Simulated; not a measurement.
# Run report: CH$_{10}$O$_{5}$, geometry relaxation (part 2 of 2)

CH$_{10}$O$_{5}$ (disordered cell, 16 atoms in the cell); DFT PBE-D3(BJ), scalar-relativistic, plane waves, PAW, no spin polarisation; cutoff 420 eV, 1×1×1 k-mesh, Fermi–Dirac smearing of 0.02 eV. It belongs to a series of runs on one base structure; here: start relaxed.

Geometry of the input (Å; fractional positions):
```
5.6567  0.0000  0.0000
0.0000  5.6567  0.0000
0.0000  0.0000  5.6567
O  0.4143  0.5368  0.3345
H  0.2798  0.5164  0.2306
H  0.4087  0.3998  0.4370
O  0.0982  0.9412  0.0767
H  0.1553  0.8190  -0.0286
H  0.0267  0.8545  0.2059
O  0.7364  0.8781  0.7664
H  0.8222  0.9939  0.6740
H  0.8188  0.7312  0.7356
O  0.1762  0.1314  0.6456
H  0.2937  0.0366  0.5647
H  0.0689  0.1795  0.5211
O  1.0136  0.4868  0.9692
C  0.8291  0.3768  0.9885
H  0.6618  0.4629  1.0401
H  0.8188  0.1848  0.9556
```

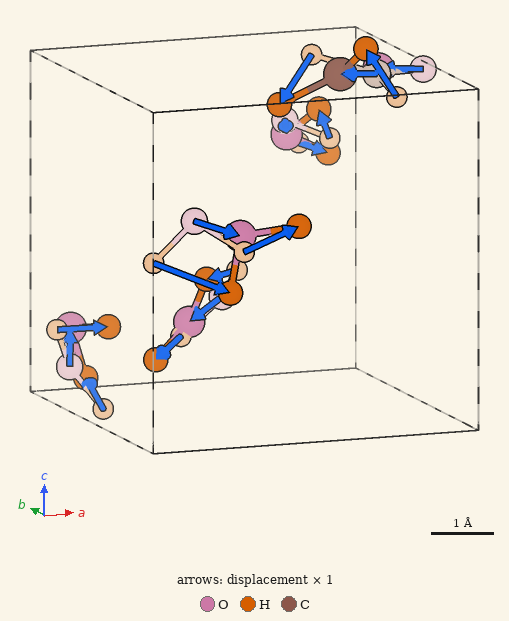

Start (faint) and end (solid) with the displacements as blue arrows, at true length (ball-and-stick view of the cell of the calculation, seen slightly off an axis). H12 moves most: 1.35 Å. By element the largest moves are H 1.35 Å, O 0.87 Å, C 0.67 Å. The cell stays as it was. Among the contacts that change: O10–H12 0.969 → 0.991 Å, O10–H11 0.969 → 0.984 Å, O13–C14 1.220 → 1.230 Å, O4–H5 0.969 → 0.973 Å. Among the angles that change: H15–C14–H16 115.7° → 118.9°. The energy falls by 119 meV per atom in 14 geometry steps. Largest force component: 1.1 eV/Å at the start, 0.26 eV/Å at the end. The line search rejected the trial step at point 2 (counted from 0) and went back. (Atoms are counted from 1 in the order of the input.)

```
NSCF: frozen V_eff on 1 k-points
the band table was solved once a step of the walk had ended and its energy, with any forces and stress, was formed, with the checks that follow a solve (227 applications of the Hamiltonian). They found nothing against the state; the energy, forces and stress were not computed again (output.eigenvalues in the input reference)
WARN: The input density's exchange-correlation potential varies sharply where the density is thin. Do not read a vacuum level from v_tot or v_xc, or from such a field of the output density. On a cell that repeats whose density bears no net charge and no dipole along the vacuum's axis use v_es (v_loc + v_h of the components); under efield.dipole_correction with no amplitude use v_es + v_field, which holds any external_charges[].barrier, or the levels of the report's work_function block, which leave it out; under a non-zero efield.amplitude the vacuum is tilted and has no level; on a cell that repeats and bears such a dipole with no correction it is tilted too, and efield.dipole_correction with no amplitude gives each side of its ramp a level where efield: is served; in a cell that repeats whose density bears a net charge (total_charge, or a fill off its count) it is curved and has none; of a slab under crystal.periodic whose density bears no net charge use v_es, which has a level on each side, short of where the two are joined; of another it falls or rises all the way out and has none; of a slab beside external_charges read slab_vacuum_level instead, which it has where they leave it neutral. The grid or the basis barely resolves most such structure, and the values can differ between equally converged runs; as a rule a tighter scf.convergence.dr2_threshold does not remove it. Where the density itself ripples (under the LDA too) a higher basis.ecutwfc lessens it. The files hold the spikes' plane waves up to the density's cutoff. Files: v_tot and the like, and their columns of v_z.tsv (output.write_potential); v_xc and the like, and their columns of v_comp_z.tsv (output.write_potential_components); where files of the output density stand in their place, no point of their own thin density is over the threshold below, and this is of outcome.potential() and, of a run that writes arrays (npy), the arrays of these names. Measured: with its Gaussian average of σ = 0.25 Å subtracted twice, the exchange-correlation potential is over 0.1 eV at 165 of the grid points where the equally averaged density (valence and model cores) is under 1e-3 e/Å³, and 1.69 eV at the most among them, at an averaged density of 5.6e-4 e/Å³. See output.write_potential in the manual, Limitations
Free energy (F): -3248.081865 eV
[...]
Harris-Foulkes:  -3248.081865 eV  (|F-HF|=2.15e-9)
Internal energy: -3248.081865 eV  (E = F + TS)
E sigma→0 (E₀):  -3248.081865 eV
Fermi energy:    -0.638621 eV
--- Per-component energies (eV) ---
  E_band       = -431.478007
  E_kinetic    = 1098.822037
  E_local      = -3459.570957  (includes V_loc(G=0)·N_el)
  E_nonlocal   = 285.717034
  E_hartree    = 1238.004503
  E_xc         = -500.833780
  E_vxc        = -637.815224  (∫ρ·V_xc dr)
  E_paw        = -897.322445  (= ΣΔE_a)
  E_vpaw       = -194.638756  (= ΣTr[D̂ρ^β])
  E_aug_tail   = 0.000195  (compensation charges beyond the density's cutoff)
  E_ewald      = -1012.356548
  E_disp       = -0.541905  (pairwise vdW)
  E_smearing   = -0.000000  (= −TS)
  E_closure    = -0.000000  (closes the sum)
  Σ components = -3248.081865   (vs F -3248.081865, Δ=0.00e0)
--- Forces (eV/Å), atoms counted from 1 ---
  atom   1  O     -0.06918697    -0.01002812    -0.00579135
  atom   2  H      0.03312365     0.04037433     0.00402666
  atom   3  H      0.02334367     0.00763206    -0.01579214
  atom   4  O      0.03617311    -0.15026700    -0.02089003
  atom   5  H     -0.03090481     0.01830181     0.03515593
  atom   6  H      0.02788002     0.11204571     0.00544234
  atom   7  O      0.16091130     0.02320728    -0.03947517
  atom   8  H     -0.12346227    -0.01982884     0.00767022
  atom   9  H     -0.04284735    -0.02542378    -0.00011469
  atom  10  O      0.02991282    -0.02874733    -0.02827389
  atom  11  H     -0.01080187     0.02720998     0.01401026
  atom  12  H     -0.00385585     0.03551507     0.01997792
  atom  13  O     -0.24881748    -0.21743033     0.03844654
  atom  14  C      0.23908434     0.26028312     0.01006453
  atom  15  H      0.01723777    -0.07653107     0.00255084
  atom  16  H     -0.03778881     0.00364182    -0.02698460
  max |Σ_I F_I| component: 4.53e-5 eV/Å
--- Band table (eV) ---
  k-point 0: bands = ["-22.8236", "-21.5642", "-21.2249", "-21.0192", "-20.7829", "-11.7963", "-9.3273", "-9.2360", "-9.1232", "-8.6702", "-8.1189", "-7.3787", "-6.2438", "-6.1455", "-5.8195", "-5.3271", "-4.7619", "-3.6794", "-3.4622", "-3.3272", "-3.2171", "-2.6899", "1.4126", "2.2318", "5.3581", "5.9712", "6.2089", "6.6691", "7.2529", "7.4661", "8.2463", "8.5323", "8.8837", "9.0396", "9.1731", "9.5330", "9.7815", "10.0799"]
--- Relaxed structure (15 steps of the walk, 14 accepted, 0 SCFs on fresh bases) ---
  F+E_penalty+E_count = -3248.08186545 eV   max|allowed force component| = 2.603e-1 eV/Å
  atoms:
    - { symbol: O, position: [0.3068429533672123, 0.5198488450336317, 0.2709149426813041] }
    - { symbol: H, position: [0.17670566025426734, 0.4472387873821018, 0.1821026697658377] }
    - { symbol: H, position: [0.3223153894123102, 0.4192962504021601, 0.41282041470371217] }
    - { symbol: O, position: [0.1102948043684589, 0.9645225266377728, 0.18558916249959878] }
    - { symbol: H, position: [0.1701893677919372, 1.0018204891833957, 0.028637091422208043] }
    - { symbol: H, position: [0.16415137303496366, 0.8005318679044379, 0.21507326067655194] }
    - { symbol: O, position: [0.7555943432194645, 0.9154204563918971, 0.7173643129368713] }
    - { symbol: H, position: [0.9026247650868187, 0.9669604373809462, 0.6436749476481418] }
    - { symbol: H, position: [0.8025713854608978, 0.7778534105224663, 0.8132751374434486] }
    - { symbol: O, position: [0.3194352910271304, 0.13664099345702335, 0.5916512989784678] }
    - { symbol: H, position: [0.4681834534824658, 0.05270367527210449, 0.6250119792396717] }
    - { symbol: H, position: [0.262855653007317, 0.06716663595993289, 0.44103196694670127] }
    - { symbol: O, position: [0.8805363566489383, 0.4976369742150809, 0.978097668086349] }
    - { symbol: C, position: [0.7116901830817212, 0.3620365711456946, 0.9978557443277775] }
    - { symbol: H, position: [0.540414020955137, 0.40382734757266114, 0.9126372907873374] }
    - { symbol: H, position: [0.728039699800961, 0.19638003153869443, 1.1011201118560214] }
```

Trajectory as extended XYZ (Å, eV, eV/Å), 6 of the 15 frames kept, from step=1 to step=15:
```
16
Lattice="5.6567 0.0000 0.0000 0.0000 5.6567 0.0000 0.0000 0.0000 5.6567" Properties=species:S:1:pos:R:3:forces:R:3 step=1 energy=-3246.18499
O     2.3437    3.0366    1.8920    0.1574   0.1960   0.1867
H     1.5825    2.9209    1.3043   -0.0816  -0.1262  -0.2764
H     2.3117    2.2618    2.4722   -0.1869  -0.0723   0.2046
O     0.5552    5.3243    0.4340    0.5081   0.4344   1.0875
H     0.8787    4.6327   -0.1619   -0.1714   0.0703   0.1212
H     0.1508    4.8337    1.1647    0.0279  -0.2097  -0.2587
O     4.1653    4.9669    4.3350   -0.9790  -0.0122  -0.5806
H     4.6508    5.6222    3.8125    0.2724  -0.2524   0.1383
H     4.6318    4.1361    4.1610    0.1577   0.0410   0.0914
O     0.9969    0.7435    3.6518    0.0689   0.2758  -0.3261
H     1.6612    0.2072    3.1944    0.1446  -0.3869  -0.1533
H     0.3900    1.0155    2.9477    0.2340   0.1390  -0.3213
O     5.7338    2.7539    5.4822   -0.0329  -0.1549  -0.0303
C     4.6901    2.1315    5.5918   -0.2771  -0.1526  -0.1222
H     3.7435    2.6185    5.8836   -0.1775   0.3924   0.0674
H     4.6315    1.0452    5.4056    0.3348  -0.1820   0.1719
16
Lattice="5.6567 0.0000 0.0000 0.0000 5.6567 0.0000 0.0000 0.0000 5.6567" Properties=species:S:1:pos:R:3:forces:R:3 step=4 energy=-3246.74392
O     2.3181    3.0410    1.9263   -0.1142   0.0339  -0.0732
H     1.6310    2.8862    1.2502    0.1747  -0.0434   0.0426
H     2.2342    2.2803    2.5263   -0.1303  -0.0515   0.1325
O     0.6964    5.3527    0.6652   -0.3333  -1.0173   0.0793
H     0.8542    4.7588   -0.1110   -0.0450   0.7142   0.6579
H     0.1042    4.7725    1.1973    0.4058   0.4231  -0.3285
O     4.0182    4.9507    4.1077    1.5289  -0.0312  -0.3687
H     4.7401    5.6001    3.8682   -0.7280  -0.6632   0.2979
H     4.5928    4.1459    4.2415   -0.7214   0.7016   0.0246
O     1.0495    0.7676    3.5393    0.0679  -0.0421  -0.2115
H     1.6588    0.1008    3.1610   -0.1044  -0.0324  -0.0369
H     0.5032    1.0453    2.7862    0.2297  -0.0789  -0.2048
O     5.6910    2.7719    5.4260   -0.5439  -0.3320   0.3919
C     4.6721    2.1168    5.6538   -0.2033   0.6097  -1.1839
H     3.6903    2.6474    5.8066    0.3494  -0.2624   0.2095
H     4.6634    1.0127    5.5265    0.1673   0.0718   0.5713
16
Lattice="5.6567 0.0000 0.0000 0.0000 5.6567 0.0000 0.0000 0.0000 5.6567" Properties=species:S:1:pos:R:3:forces:R:3 step=7 energy=-3247.19657
O     2.2813    2.9980    1.9442    0.0158   0.0166  -0.0300
H     1.6657    2.7776    1.2217    0.0212  -0.0510   0.0980
H     2.1252    2.3040    2.6174   -0.1181  -0.0260  -0.0422
O     0.5917    5.3772    0.8672   -0.1100  -0.2352  -0.2073
H     0.8474    5.0005    0.0033   -0.0631   0.2520   0.3438
H     0.0664    4.6609    1.2623    0.0726   0.0588  -0.0392
O     4.1382    5.0442    3.9386    0.0411  -0.3944   0.1128
H     4.9361    5.5903    3.8384    0.2221   0.1296  -0.0580
H     4.5237    4.2165    4.3047   -0.1581   0.3267  -0.0896
O     1.1248    0.7399    3.3903    0.0710  -0.1194  -0.4544
H     1.7973    0.0283    3.2434   -0.3482   0.4067  -0.0498
H     0.6903    0.8300    2.5056    0.5542  -0.3850   0.4357
O     5.5616    2.8516    5.3799   -1.0905  -0.7106   0.2255
C     4.5605    2.1517    5.6043    0.6435   0.4384  -0.0609
H     3.5533    2.6449    5.7177    0.3132  -0.3427  -0.2066
H     4.6541    1.0350    5.7318   -0.0670   0.6354   0.0212
16
Lattice="5.6567 0.0000 0.0000 0.0000 5.6567 0.0000 0.0000 0.0000 5.6567" Properties=species:S:1:pos:R:3:forces:R:3 step=9 energy=-3247.48670
O     2.2270    2.9638    1.9252    0.0591   0.0865   0.0010
H     1.6072    2.7413    1.2103   -0.0733  -0.0640   0.0232
H     2.0347    2.2963    2.6215   -0.0762  -0.0590  -0.0652
O     0.4524    5.4132    0.9419   -0.2364  -0.4565  -0.1243
H     0.8003    5.1584    0.0647   -0.0531   0.1925   0.3893
H     0.0424    4.5858    1.2734    0.2019   0.4065  -0.1612
O     4.2407    5.1184    3.8509    0.1044  -0.4122   0.2375
H     5.0874    5.5969    3.7601    0.0284   0.0179  -0.0206
H     4.5188    4.3061    4.3390   -0.0820   0.4007  -0.1974
O     1.3025    0.7032    3.3672    0.4841  -0.5992  -0.7501
H     2.0856    0.0791    3.3989   -0.6959   0.6577  -0.0499
H     0.9563    0.5610    2.4293    0.5429  -0.1812   0.7765
O     5.3976    2.8878    5.4029   -0.5408  -0.2987   0.0934
C     4.4197    2.1616    5.5965    0.4081   0.4812  -0.0787
H     3.3948    2.5933    5.5982   -0.0225  -0.1017  -0.1832
H     4.5502    1.0844    5.7909   -0.0491  -0.0708   0.1096
16
Lattice="5.6567 0.0000 0.0000 0.0000 5.6567 0.0000 0.0000 0.0000 5.6567" Properties=species:S:1:pos:R:3:forces:R:3 step=12 energy=-3247.85280
O     1.8982    2.9066    1.6582   -0.0710  -0.1631   0.0928
H     1.2342    2.5245    1.0483    0.0631   0.0632   0.0526
H     1.9042    2.2681    2.4159   -0.0372   0.0977  -0.1575
O     0.5104    5.5158    0.9812   -0.0194  -0.5052  -0.1759
H     0.9844    5.4486    0.1266   -0.0989   0.1239   0.2867
H     0.3478    4.5729    1.2164    0.1899   0.4232  -0.0981
O     4.2716    5.1645    3.9705    0.2351  -0.0436   0.0860
H     5.1214    5.6139    3.7923   -0.1687  -0.0444  -0.0411
H     4.5521    4.3960    4.5187   -0.0459   0.0514  -0.0330
O     1.6250    0.6488    3.3592    0.2924  -0.3390  -0.4059
H     2.4733    0.1618    3.5053   -0.2200   0.2468   0.0420
H     1.3301    0.3170    2.4597    0.1203   0.1262   0.4110
O     5.1640    2.9113    5.5192   -0.3544  -0.0897   0.3478
C     4.1911    2.1751    5.6834   -0.3618   0.2010  -1.2835
H     3.1813    2.4799    5.2519    0.6283  -0.2469   0.5279
H     4.3284    1.1457    6.0642   -0.1522   0.0984   0.3488
16
Lattice="5.6567 0.0000 0.0000 0.0000 5.6567 0.0000 0.0000 0.0000 5.6567" Properties=species:S:1:pos:R:3:forces:R:3 step=15 energy=-3248.08187
O     1.7357    2.9406    1.5325   -0.0692  -0.0100  -0.0058
H     0.9996    2.5299    1.0301    0.0331   0.0404   0.0040
H     1.8232    2.3718    2.3352    0.0233   0.0076  -0.0158
O     0.6239    5.4560    1.0498    0.0362  -0.1503  -0.0209
H     0.9627    5.6670    0.1620   -0.0309   0.0183   0.0352
H     0.9285    4.5283    1.2166    0.0279   0.1120   0.0054
O     4.2741    5.1782    4.0579    0.1609   0.0232  -0.0395
H     5.1058    5.4698    3.6410   -0.1235  -0.0198   0.0077
H     4.5399    4.4000    4.6004   -0.0428  -0.0254  -0.0001
O     1.8069    0.7729    3.3468    0.0299  -0.0287  -0.0283
H     2.6484    0.2981    3.5355   -0.0108   0.0272   0.0140
H     1.4869    0.3799    2.4948   -0.0039   0.0355   0.0200
O     4.9809    2.8150    5.5328   -0.2488  -0.2174   0.0384
C     4.0258    2.0479    5.6445    0.2391   0.2603   0.0101
H     3.0569    2.2843    5.1625    0.0172  -0.0765   0.0026
H     4.1183    1.1109    6.2287   -0.0378   0.0036  -0.0270
```

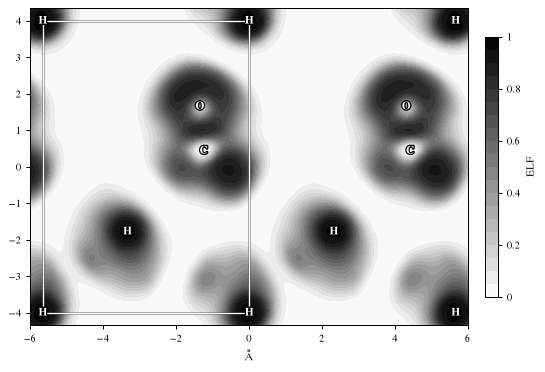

ELF on the (11̄0) plane of the calculation cell. The section cuts through H, O and C sites. C–O (1.23 Å): the ELF peaks at about 0.85 between the atoms (inside overlapping PAW spheres, so only a guide) (a multiple bond by its length, whose ELF region spreads away from the axis). The plotted fields are those of the smooth pseudo-waves, so they aren't physical inside the PAW spheres.

The PBE-D3(BJ) relaxation behind this (16 atoms in its input) needed 16 s on one thread of Arm Neoverse V2. Command: `dft run input.yaml --threads 1 --pin off --max-ram 3072MiB --backend cpu --events-out ev --progress --plain --runs-dir out`. The host was shared, and the program was a development build.
